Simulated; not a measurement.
# Band structure of PtSeS

A single layer of PtSeS with a hexagonal cell, 2.5 Å from its lowest to its highest nuclei, with a = 3.587 Å in the plane. The plot shows bands taken from a PBEsol calculation by the program (a plane-wave cutoff of 420 eV and 6 × 6 × 1 k-points). Dots are the computed points. Zero is the top of the valence band.

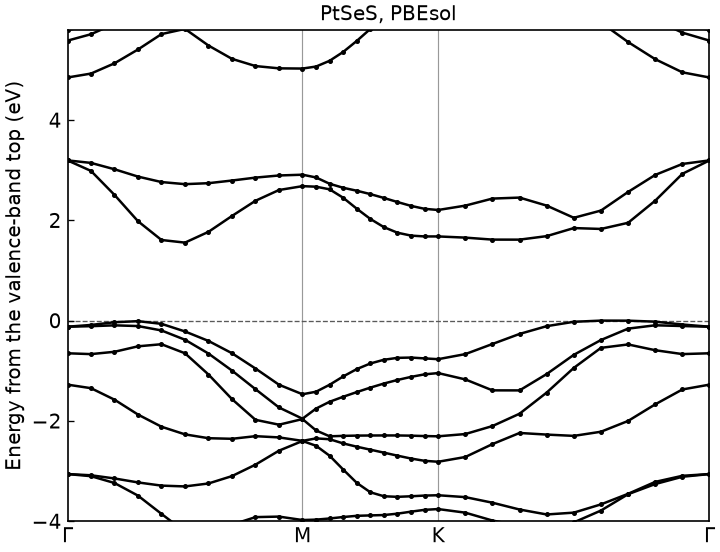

On the lines shown, the highest filled state is between Γ and K (about 40 % of the way from Γ), the lowest empty one between Γ and M (about 50 % of the way from Γ). That makes an indirect gap of 1.56 eV. Vertical transitions start at 1.67 eV, between Γ and M (about 40 % of the way from Γ). Another maximum, between Γ and M (about 30 % of the way from Γ), lies only 11 meV lower. Gaps from PBEsol tend to fall short of measured ones, often by a third or more. Spin–orbit coupling is left out.

The run (SCF and bands, PBEsol, PtSeS, 3 atoms, k-mesh 6×6×1, cutoff 420 eV) took 4.2 s on 4 threads of Arm Neoverse V2, shared host.
